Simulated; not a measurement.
# Rapidly quenched Fe28Mg34Si38 (at. %) (92 atoms): cheaper and dearer calculations compared, part 2 of 3

One fixed geometry of rapidly quenched Fe28Mg34Si38 (at. %) (92 atoms) is solved on a ladder of settings. A setting counts as converged where the r.m.s. difference of forces stays under 1 % of the r.m.s. force.

Kohn-Sham DFT, PBE, PAW (set soft_2), plane waves.

The cell: 26 Fe, 31 Mg and 35 Si. The quench rate of 100 K/ps is orders of magnitude faster than experiment. The network of bonds at the start is that of the classical potential that made the cell. Sampling is at Γ alone, for a cell whose shortest periodic width is 12 Å.

So far. Step 2 (Plane-wave single point): The r.m.s. force component of 0.55 eV/Å and the pressure of -3.2 GPa set the scale for the differences below.

**3. Functional LDA**

LDA has no gradient correction and tends to overbind.

This step: Kohn-Sham DFT, LDA, PAW (set soft_2), plane waves.

input.yaml

```yaml
crystal:
  lattice:
    - [12.31089, 0.0, 0.0]
    - [0.0, 12.31089, 0.0]
    - [0.0, 0.0, 12.31089]
  atoms:
    [... the 92 atom lines of step 2 ...]
magnetization:
  spin_polarized: true
kpoints:
  mp_grid: { grid: [1, 1, 1] }
hamiltonian:
  xc: lda
scf:
  occupations: { method: fermi_dirac, width: 0.025 }
output:
  forces: true
  stress: true
  populations: true
  dos:
    method: { smearing: { sigma: 0.08 } }
    de: 0.1
    projected: { site_lists: { Fe: [Fe], Mg: [Mg], Si: [Si] } }
  eigenvalues: true
```

Started as:

```
$ dft run input.yaml --threads 4 --pin off --max-ram 8192MiB --backend cpu --events-out ev --progress --plain --runs-dir out
```

Numbers of over 12 decimals in the logs are rounded to 6 here.

Output:

```text
[...]
Crystal: 92 atoms, lattice volume = 1865.814 Å³
Basis set: ecut = 420 eV, 36377 PW (Γ)
Bands: 554, of which v1, the nominal top of the filled ones, is band 433 counted from 1 (432 counted from 0)
Symmetry: 1 space group operations
[...]
k-points: 1
[...]
Starting moments: Σ|m| = 57.2 μB on 26 of 92 sites
[...]
SCF iter   1: F=—  HF=-195266.847329 eV  |F-HF|=—  |Δ(HF+E_count)|=         —  Δρ=1.51e-1 (↑2.99e-2 ↓1.51e-1)  dr2=2.94e3  dr2_m=7.35e1  M=14.705 μB ∫|m|=19.995 μB  β_m=0.30  ethr=3.10e-3  ⟨swp⟩=6.0  Hψ=4243  notcnv=0  defer=32
[...]
SCF iter   4: F=—  HF=-195185.963575 eV  |F-HF|=—  |Δ(HF+E_count)|=    1.07e0  Δρ=1.03e-1 (↑8.48e-2 ↓1.03e-1)  dr2=9.72e2  dr2_m=1.09e1  M=23.801 μB ∫|m|=27.925 μB  β_m=0.21  ethr=3.10e-3  ⟨swp⟩=3.0  Hψ=2261  notcnv=0  defer=174
[...]
SCF iter  55: F=—  HF=-195147.042508 eV  |F-HF|=—  |Δ(HF+E_count)|=   3.90e-8  Δρ=2.09e-6 (↑1.48e-6 ↓2.09e-6)  dr2=2.12e-7  dr2_m=1.71e-8  M=42.167 μB ∫|m|=48.117 μB  β_m=0.18  ethr=6.82e-11  ⟨swp⟩=2.0  Hψ=1197  notcnv=0  defer=162
SCF iter  56: F=-195147.042508 eV  HF=-195147.042508 eV  |F-HF|=3.73e-8  |Δ(HF+E_count)|=   7.33e-9  Δρ=1.34e-6 (↑9.35e-7 ↓1.34e-6)  dr2=3.92e-8  dr2_m=1.57e-8  M=42.167 μB ∫|m|=48.117 μB  ethr=1.15e-11  ⟨swp⟩=11.0  Hψ=4822  notcnv=0
SCF 1 converged in 56 iterations: F = -195147.042508 eV  dr2 = 3.92e-8
[...]
SCF converged after 56 iterations
Magnetization: 42.1670 μB (454.0835 up, 411.9165 down)
Absolute magnetization: 48.1403 μB (∫|ρ↑−ρ↓|, with the PAW one-centre terms)
[...]
Per-site moments (μB) at R_I (Å): [(0.487611, 0.880368), (0.887917, 0.868837), (2.239369, 0.965258), (2.164875, 0.989222), (2.106785, 0.967778), (1.535501, [...]
Free energy (F): -195147.042508 eV
[...]
Internal energy: -195146.898189 eV  (E = F + TS)
E sigma→0 (E₀):  -195146.970349 eV
Entropy (-TS):   -0.144318 eV (-1.569 meV/atom)
Fermi energy:    6.956010 eV
[...]
Σ components = -195147.042508   (vs F -195147.042508, Δ=0.00e0)
--- Forces (eV/Å), atoms counted from 1 ---
  atom   1  Fe    -1.08083537    -0.83593903    -0.46401368
  atom   2  Fe     0.14357242    -1.13498943    -1.26866551
  atom   3  Fe    -0.54285888     0.24354887    -0.21134757
  atom   4  Fe     0.13482405     0.31468795    -0.04094413
[...]
atom  92  Si     0.32406302     0.15602282    -0.04310032
  max |Σ_I F_I| component: 2.39e-5 eV/Å
--- Stress (GPa, compression-positive) ---
       -7.322080      -0.430841       0.596767
       -0.430841      -8.390165      -0.341216
        0.596767      -0.341216      -8.170177
  P = ⅓ Tr σ = -7.9608 GPa (-79.608 kbar)
--- Band table (eV) ---
[...]
--- Löwdin populations: 92 sites ---
  site symbol       q [e]    m [muB]
     0     Fe     15.8618     0.5359
     1     Fe     15.7968     0.9790
     2     Fe     15.5871     2.3424
[...]
91     Si      4.9918    -0.0161
  spilling = 0.016098 (of n_electrons = 866.000000)
```

The job ended after 4.2 min (4 threads of Arm Neoverse V2, shared host; peak memory 4.7 GiB; 16 min of CPU time).

Forces differ from the reference by 233 meV/Å r.m.s., 43 % of their size; the pressure by -4.8 GPa. The magnetic state differs (moment 42.2 against 47.0 μB, single sites by up to 0.4 μB), so this needn't be the setting's effect alone.

**4. Accuracy high**

The program's preset is set to high. The cutoff stays at 420 eV, so this doesn't test the plane-wave basis.

This step: Kohn-Sham DFT, PBE, PAW (set soft_2), plane waves.

Edit input.yaml of step 3 so:

```diff
@@ -12,3 +12,3 @@
 hamiltonian:
-  xc: lda
+  xc: pbe
 scf:
@@ -18,3 +18,3 @@
   stress: true
-  populations: true
+  populations: intrinsic
   dos:
@@ -24 +24,2 @@
   eigenvalues: true
+accuracy: high
```

Output:

```text
[...]
Crystal: 92 atoms, lattice volume = 1865.814 Å³
Basis set: ecut = 420 eV, 36377 PW (Γ), exchange–correlation on 192×192×192 points (8 copies of the dense FFT grid, shifted against one another)
Bands: 554, of which v1, the nominal top of the filled ones, is band 433 counted from 1 (432 counted from 0)
Symmetry: 1 space group operations
[...]
k-points: 1
[...]
Starting moments: Σ|m| = 57.2 μB on 26 of 92 sites
[...]
SCF iter   1: F=—  HF=-198470.577759 eV  |F-HF|=—  |Δ(HF+E_count)|=         —  Δρ=1.47e-1 (↑3.13e-2 ↓1.47e-1)  dr2=2.77e3  dr2_m=6.61e1  M=16.362 μB ∫|m|=21.955 μB  β_m=0.30  ethr=3.10e-3  ⟨swp⟩=6.0  Hψ=4243  notcnv=0  defer=29
[...]
SCF iter   4: F=—  HF=-198396.732082 eV  |F-HF|=—  |Δ(HF+E_count)|=    2.76e0  Δρ=1.02e-1 (↑8.53e-2 ↓1.02e-1)  dr2=9.89e2  dr2_m=1.12e1  M=24.828 μB ∫|m|=29.914 μB  β_m=0.21  ethr=3.10e-3  ⟨swp⟩=3.0  Hψ=2266  notcnv=0  defer=171
[...]
SCF iter  68: F=—  HF=-198361.696185 eV  |F-HF|=—  |Δ(HF+E_count)|=  4.07e-10  Δρ=1.98e-7 (↑5.45e-8 ↓1.98e-7)  dr2=1.33e-9  dr2_m=1.52e-10  M=47.019 μB ∫|m|=55.102 μB  β_m=0.20  ethr=1.00e-12  ⟨swp⟩=1.5  Hψ=999  notcnv=0
SCF iter  69: F=-198361.696185 eV  HF=-198361.696185 eV  |F-HF|=3.78e-10  |Δ(HF+E_count)|=  2.04e-10  Δρ=1.24e-7 (↑4.48e-8 ↓1.24e-7)  dr2=4.91e-10  dr2_m=7.44e-11  M=47.019 μB ∫|m|=55.102 μB  ethr=1.00e-12  ⟨swp⟩=2.0  Hψ=1985  notcnv=0
SCF 1 converged in 69 iterations: F = -198361.696185 eV  dr2 = 4.91e-10
[...]
SCF converged after 69 iterations
Magnetization: 47.0192 μB (456.5096 up, 409.4904 down)
Absolute magnetization: 55.1293 μB (∫|ρ↑−ρ↓|, with the PAW one-centre terms)
[...]
Per-site moments (μB) at R_I (Å): [(0.792790, 0.880368), (1.223339, 0.868837), (2.352769, 0.965258), (2.321484, 0.989222), (2.264732, 0.967778), [...]
Free energy (F): -198361.696185 eV
[...]
Internal energy: -198361.573597 eV  (E = F + TS)
E sigma→0 (E₀):  -198361.634891 eV
Entropy (-TS):   -0.122588 eV (-1.332 meV/atom)
Fermi energy:    7.215650 eV
[...]
Σ components = -198361.696185   (vs F -198361.696185, Δ=0.00e0)
--- Forces (eV/Å), atoms counted from 1 ---
  atom   1  Fe    -1.55218464    -0.89280659    -0.41612612
  atom   2  Fe     0.16813085    -1.72787027    -1.26999479
  atom   3  Fe    -0.39157292    -0.15655045    -0.50009901
  atom   4  Fe     0.58309360     0.01795507     0.36669070
[...]
atom  92  Si     0.42216265     0.08427410    -0.07052802
  max |Σ_I F_I| component: 4.92e-6 eV/Å
--- Stress (GPa, compression-positive) ---
       -2.553676      -0.467744       0.683830
       -0.467744      -3.722503      -0.227551
        0.683830      -0.227551      -3.256006
  P = ⅓ Tr σ = -3.1774 GPa (-31.774 kbar)
--- Band table (eV) ---
[...]
--- intrinsic populations: 92 sites ---
  site symbol       q [e]    m [muB]
     0     Fe     16.1123     0.8404
     1     Fe     16.0247     1.3145
     2     Fe     15.7415     2.3920
[...]
91     Si      5.2300    -0.0366
  spilling = 0.000000 (of n_electrons = 866.000000)
```

The job ended after 5.5 min (4 threads; peak memory 5 GiB).

Forces differ from the reference by 0.009 meV/Å r.m.s., 0.0017 % of their size, well within a tolerance of 1 %.

**5. Functional RPBE**

This functional strengthens the gradient correction of exchange, which tends to weaken binding against PBE.

This step: Kohn-Sham DFT, RPBE, PAW (set soft_2), plane waves.

Edit input.yaml of step 4 so:

```diff
@@ -12,3 +12,3 @@
 hamiltonian:
-  xc: pbe
+  xc: rpbe
 scf:
@@ -18,3 +18,3 @@
   stress: true
-  populations: intrinsic
+  populations: true
   dos:
@@ -24,2 +24 @@
   eigenvalues: true
-accuracy: high
```

Output:

```text
[...]
Crystal: 92 atoms, lattice volume = 1865.814 Å³
Basis set: ecut = 420 eV, 36377 PW (Γ), exchange–correlation on 180×180×180 points (8 copies of the dense FFT grid, shifted against one another)
Bands: 554, of which v1, the nominal top of the filled ones, is band 433 counted from 1 (432 counted from 0)
Symmetry: 1 space group operations
[...]
k-points: 1
[...]
Starting moments: Σ|m| = 57.2 μB on 26 of 92 sites
[...]
SCF iter   1: F=—  HF=-198789.194157 eV  |F-HF|=—  |Δ(HF+E_count)|=         —  Δρ=1.48e-1 (↑3.22e-2 ↓1.48e-1)  dr2=2.77e3  dr2_m=6.53e1  M=16.513 μB ∫|m|=22.153 μB  β_m=0.30  ethr=3.10e-3  ⟨swp⟩=6.0  Hψ=4234  notcnv=0  defer=30
[...]
SCF iter   4: F=—  HF=-198715.536967 eV  |F-HF|=—  |Δ(HF+E_count)|=    2.73e0  Δρ=1.01e-1 (↑8.33e-2 ↓1.01e-1)  dr2=9.66e2  dr2_m=1.10e1  M=25.746 μB ∫|m|=30.988 μB  β_m=0.21  ethr=3.10e-3  ⟨swp⟩=3.0  Hψ=2265  notcnv=0  defer=171
[...]
SCF iter  53: F=—  HF=-198681.752500 eV  |F-HF|=—  |Δ(HF+E_count)|=   5.56e-9  Δρ=2.94e-6 (↑1.22e-6 ↓2.94e-6)  dr2=3.69e-7  dr2_m=2.91e-8  M=48.015 μB ∫|m|=56.780 μB  β_m=0.21  ethr=3.02e-11  ⟨swp⟩=2.0  Hψ=1185  notcnv=0  defer=162
SCF iter  54: F=-198681.752500 eV  HF=-198681.752500 eV  |F-HF|=8.97e-8  |Δ(HF+E_count)|=   8.03e-9  Δρ=1.82e-6 (↑9.50e-7 ↓1.82e-6)  dr2=9.81e-8  dr2_m=2.15e-8  M=48.015 μB ∫|m|=56.780 μB  ethr=1.15e-11  ⟨swp⟩=11.5  Hψ=5010  notcnv=0
SCF 1 converged in 54 iterations: F = -198681.752500 eV  dr2 = 9.81e-8
[...]
SCF converged after 54 iterations
Magnetization: 48.0147 μB (457.0074 up, 408.9926 down)
Absolute magnetization: 56.8079 μB (∫|ρ↑−ρ↓|, with the PAW one-centre terms)
[...]
Per-site moments (μB) at R_I (Å): [(0.839010, 0.880368), (1.305128, 0.868837), (2.388846, 0.965258), (2.370049, 0.989222), (2.302204, 0.967778), [...]
Free energy (F): -198681.752500 eV
[...]
Internal energy: -198681.646540 eV  (E = F + TS)
E sigma→0 (E₀):  -198681.699520 eV
Entropy (-TS):   -0.105960 eV (-1.152 meV/atom)
Fermi energy:    7.333836 eV
[...]
Σ components = -198681.752500   (vs F -198681.752500, Δ=0.00e0)
--- Forces (eV/Å), atoms counted from 1 ---
  atom   1  Fe    -1.69518443    -0.89952494    -0.40674909
  atom   2  Fe     0.18316864    -1.91538689    -1.26683604
  atom   3  Fe    -0.32160384    -0.29713952    -0.57735293
  atom   4  Fe     0.72252136    -0.07221231     0.49220649
[...]
atom  92  Si     0.47924279     0.08713025    -0.08501125
  max |Σ_I F_I| component: 1.02e-4 eV/Å
--- Stress (GPa, compression-positive) ---
       -0.762627      -0.487851       0.728621
       -0.487851      -1.982923      -0.196604
        0.728621      -0.196604      -1.416676
  P = ⅓ Tr σ = -1.3874 GPa (-13.874 kbar)
--- Band table (eV) ---
[...]
--- Löwdin populations: 92 sites ---
  site symbol       q [e]    m [muB]
     0     Fe     15.8216     0.9122
     1     Fe     15.7375     1.4232
     2     Fe     15.5414     2.4878
[...]
91     Si      5.0224    -0.0266
  spilling = 0.016694 (of n_electrons = 866.000000)
```

Wall time 4.3 min (4 threads); peak memory 5 GiB.

Forces differ from the reference by 74 meV/Å r.m.s., 13 % of their size; the pressure by +1.8 GPa.

**6. Functional revPBE**

This functional strengthens the gradient correction of exchange, which tends to weaken binding against PBE.

This step: Kohn-Sham DFT, revPBE, PAW (set soft_2), plane waves.

Edit input.yaml of step 5 so:

```diff
@@ -12,3 +12,3 @@
 hamiltonian:
-  xc: rpbe
+  xc: revpbe
 scf:
```

Output:

```text
[...]
Crystal: 92 atoms, lattice volume = 1865.814 Å³
Basis set: ecut = 420 eV, 36377 PW (Γ), exchange–correlation on 180×180×180 points (8 copies of the dense FFT grid, shifted against one another)
Bands: 554, of which v1, the nominal top of the filled ones, is band 433 counted from 1 (432 counted from 0)
Symmetry: 1 space group operations
[...]
k-points: 1
[...]
Starting moments: Σ|m| = 57.2 μB on 26 of 92 sites
[...]
SCF iter   1: F=—  HF=-198699.622517 eV  |F-HF|=—  |Δ(HF+E_count)|=         —  Δρ=1.48e-1 (↑3.20e-2 ↓1.48e-1)  dr2=2.78e3  dr2_m=6.57e1  M=16.428 μB ∫|m|=22.052 μB  β_m=0.30  ethr=3.10e-3  ⟨swp⟩=6.0  Hψ=4244  notcnv=0  defer=30
[...]
SCF iter   4: F=—  HF=-198625.724026 eV  |F-HF|=—  |Δ(HF+E_count)|=    2.67e0  Δρ=1.01e-1 (↑8.38e-2 ↓1.01e-1)  dr2=9.72e2  dr2_m=1.10e1  M=25.519 μB ∫|m|=30.710 μB  β_m=0.21  ethr=3.10e-3  ⟨swp⟩=3.0  Hψ=2265  notcnv=0  defer=171
[...]
SCF iter  56: F=—  HF=-198591.543011 eV  |F-HF|=—  |Δ(HF+E_count)|=   3.43e-9  Δρ=1.52e-6 (↑1.35e-6 ↓1.52e-6)  dr2=1.49e-7  dr2_m=1.05e-8  M=47.805 μB ∫|m|=56.386 μB  β_m=0.20  ethr=1.15e-11  ⟨swp⟩=11.5  Hψ=4449  notcnv=0
SCF iter  57: F=-198591.543011 eV  HF=-198591.543011 eV  |F-HF|=4.57e-8  |Δ(HF+E_count)|=  6.11e-10  Δρ=1.34e-6 (↑7.73e-7 ↓1.34e-6)  dr2=5.80e-8  dr2_m=1.17e-8  M=47.805 μB ∫|m|=56.386 μB  ethr=1.15e-11  ⟨swp⟩=2.0  Hψ=2925  notcnv=0
SCF 1 converged in 57 iterations: F = -198591.543011 eV  dr2 = 5.80e-8
[...]
SCF converged after 57 iterations
Magnetization: 47.8050 μB (456.9025 up, 409.0975 down)
Absolute magnetization: 56.4141 μB (∫|ρ↑−ρ↓|, with the PAW one-centre terms)
[...]
Per-site moments (μB) at R_I (Å): [(0.828087, 0.880368), (1.286173, 0.868837), (2.379753, 0.965258), (2.358555, 0.989222), (2.292378, 0.967778), (1.819216, [...]
Free energy (F): -198591.543011 eV
[...]
Internal energy: -198591.433642 eV  (E = F + TS)
E sigma→0 (E₀):  -198591.488327 eV
Entropy (-TS):   -0.109369 eV (-1.189 meV/atom)
Fermi energy:    7.308094 eV
[...]
Σ components = -198591.543011   (vs F -198591.543011, Δ=0.00e0)
--- Forces (eV/Å), atoms counted from 1 ---
  atom   1  Fe    -1.65661559    -0.89723368    -0.40855059
  atom   2  Fe     0.17755423    -1.86853266    -1.26337010
  atom   3  Fe    -0.34062776    -0.25985839    -0.55611126
  atom   4  Fe     0.68522312    -0.04679864     0.45793500
[...]
atom  92  Si     0.46277790     0.08692565    -0.08190716
  max |Σ_I F_I| component: 1.03e-4 eV/Å
--- Stress (GPa, compression-positive) ---
       -1.202978      -0.483928       0.720785
       -0.483928      -2.415812      -0.204731
        0.720785      -0.204732      -1.869492
  P = ⅓ Tr σ = -1.8294 GPa (-18.294 kbar)
--- Band table (eV) ---
[...]
--- Löwdin populations: 92 sites ---
  site symbol       q [e]    m [muB]
     0     Fe     15.8233     0.9009
     1     Fe     15.7407     1.4034
     2     Fe     15.5443     2.4794
[...]
91     Si      5.0208    -0.0278
  spilling = 0.016657 (of n_electrons = 866.000000)
```

Elapsed: 4.5 min, on 4 threads; peak memory 5 GiB.

Forces differ from the reference by 54 meV/Å r.m.s., 9.9 % of their size; the pressure by +1.3 GPa.

**7. A run with a doubtful setting**

A doubtful change is made on purpose, to see how the program answers.

This step: Kohn-Sham DFT, PBE, PAW (set soft_2), plane waves.

input.yaml, the sections that differ from step 6:

```yaml
hamiltonian:
  xc: pbe
scf:
  occupations: { method: fermi_dirac, width: 0.025 }
  max_iter: 60
output:
  forces: true
basis:
  ecutrho_ratio: 1
# crystal, magnetization, kpoints: as in step 6
```

Output:

```text
Warning: basis.ecutrho_ratio = 1 (ecutrho = 420 eV) is below the records' recommended 1680 eV
settings of this run that can trade accuracy for cost: basis.ecutrho_ratio < 4 [...]
[...]
Crystal: 92 atoms, lattice volume = 1865.814 Å³
Basis set: ecut = 420 eV, 36377 PW (Γ), exchange–correlation on 128×128×128 points (8 copies of the dense FFT grid, shifted against one another)
Bands: 554, of which v1, the nominal top of the filled ones, is band 433 counted from 1 (432 counted from 0)
Symmetry: 1 space group operations
[...]
k-points: 1
[...]
Starting moments: Σ|m| = 57.2 μB on 26 of 92 sites
[...]
SCF iter   1: F=—  HF=-198479.123978 eV  |F-HF|=—  |Δ(HF+E_count)|=         —  Δρ=1.48e-1 (↑3.13e-2 ↓1.48e-1)  dr2=2.80e3  dr2_m=6.66e1  M=16.170 μB ∫|m|=23.106 μB  β_m=0.30  ethr=3.10e-3  ⟨swp⟩=6.0  Hψ=4243  notcnv=0  defer=31
[...]
SCF iter  54: F=-198369.424685 eV  HF=-198369.424685 eV  |F-HF|=3.97e-8  |Δ(HF+E_count)|=   1.95e-8  Δρ=8.71e-7 (↑8.71e-7 ↓8.54e-7)  dr2=4.45e-8  dr2_m=4.14e-9  M=47.227 μB ∫|m|=58.695 μB  ethr=1.15e-11  ⟨swp⟩=2.0  Hψ=2979  notcnv=0
SCF 1 converged in 54 iterations: F = -198369.424685 eV  dr2 = 4.45e-8
[...]
SCF converged after 54 iterations
Magnetization: 47.2273 μB (456.6137 up, 409.3863 down)
Absolute magnetization: 58.7231 μB (∫|ρ↑−ρ↓|, with the PAW one-centre terms)
[...]
Per-site moments (μB) at R_I (Å): [(0.811957, 0.880368), (1.233509, 0.868837), (2.374314, 0.965258), (2.344280, 0.989222), (2.288033, 0.967778), [...]
Free energy (F): -198369.424685 eV
[...]
Internal energy: -198369.311516 eV  (E = F + TS)
E sigma→0 (E₀):  -198369.368100 eV
Entropy (-TS):   -0.113169 eV (-1.230 meV/atom)
Fermi energy:    7.222375 eV
[...]
--- Forces (eV/Å), atoms counted from 1 ---
  atom   1  Fe    -1.48856149    -0.80939407    -0.40328945
  atom   2  Fe     0.17973038    -1.75252462    -1.18957434
  atom   3  Fe    -0.37090689    -0.18263178    -0.43396710
  atom   4  Fe     0.63433623     0.10903699     0.32463926
  atom   5  Fe    -0.00041275    -0.72158604     0.68885735
  atom   6  Fe    -0.70675898    -0.86997654    -0.06426680
  atom   7  Fe     0.40081162     0.02357782     0.11133865
  atom   8  Fe     0.87388957     0.34771872    -0.02244177
  atom   9  Fe    -0.07613262     0.55131678    -0.76634861
  atom  10  Fe     0.57275640     0.10933435     0.88516707
  atom  11  Fe     0.41810367     0.71296298     0.30102925
  atom  12  Fe    -0.77510468    -0.24369125    -0.35777756
  atom  13  Fe    -0.12735978    -0.42950284     0.78315034
  atom  14  Fe    -0.56080909    -1.25743627    -0.90541567
[...]
atom  91  Si     0.48482466    -0.36537405    -0.20912949
  atom  92  Si     0.42309408     0.08826218    -0.06087636
  max |Σ_I F_I| component: 4.00e-4 eV/Å
settings of this run that can trade accuracy for cost: basis.ecutrho_ratio < 4 [...]
```

Run time: 3.4 min. Hardware: 4 threads; peak memory 4.2 GiB; 14 min of CPU time.

The program notes that the cutoff lies under the one recommended for these potentials.

The run converged on the changed input; its numbers don't describe the system as set up.

The change made on purpose: basis.ecutrho_ratio = 1.

Against the plane-wave single point:

* r.m.s. difference of force components: 51.72 meV/Å
* longest difference of force vectors: 190.9 meV/Å
* force difference over r.m.s. force: 9.46 %

**8. All settings compared**

Each row is set against the plane-wave reference (Kohn-Sham DFT, PBE, PAW (set soft_2), plane waves; r.m.s. force component 0.547 eV/Å). Energies are set beside the reference only for runs with its functional, potentials and electron count. Times are for 4 threads of Arm Neoverse V2, shared host. The reference's time includes grids, which some other runs skip.

```csv
run,"Δ force, r.m.s. (meV/Å)",share of r.m.s. force (%),Δ energy (meV/atom),Δ pressure (GPa),cycles,time,host memory (GiB),moment (μB)
reference,-,-,-,-,54,3.9 min,5.0,47.0
functional LDA †,233,42.6,-,-4.78,56,4.2 min,4.7,42.2
accuracy high,0.009,0.0017,0,0,69,5.5 min,5.0,47.0
functional RPBE,73.8,13.5,-,1.79,54,4.3 min,5.0,48.0
functional revPBE,54.1,9.90,-,1.35,57,4.5 min,5.0,47.8
```

† The run ended on another magnetic state or by a fallback minimiser, so its differences needn't be the setting's alone.

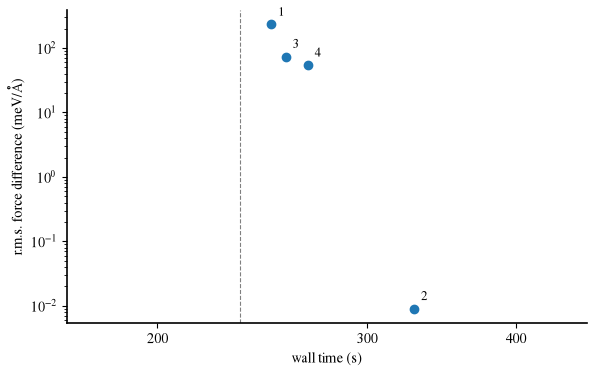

Force difference from the reference against wall time; the dashed line marks the reference's time. Points: 1 functional LDA; 2 accuracy high; 3 functional RPBE; 4 functional revPBE.

(Part 2 of 3 ends here.)

[Logs are printed without paths, hosts, clocks, repeated set-up lines and the standing remarks that a program may print on its own settings, such as how far it seeks lower states.]

[Hosts, paths, dates, database ids (printed as entryN), source tags and the programs' standing remarks are cut or masked in the printed files.]
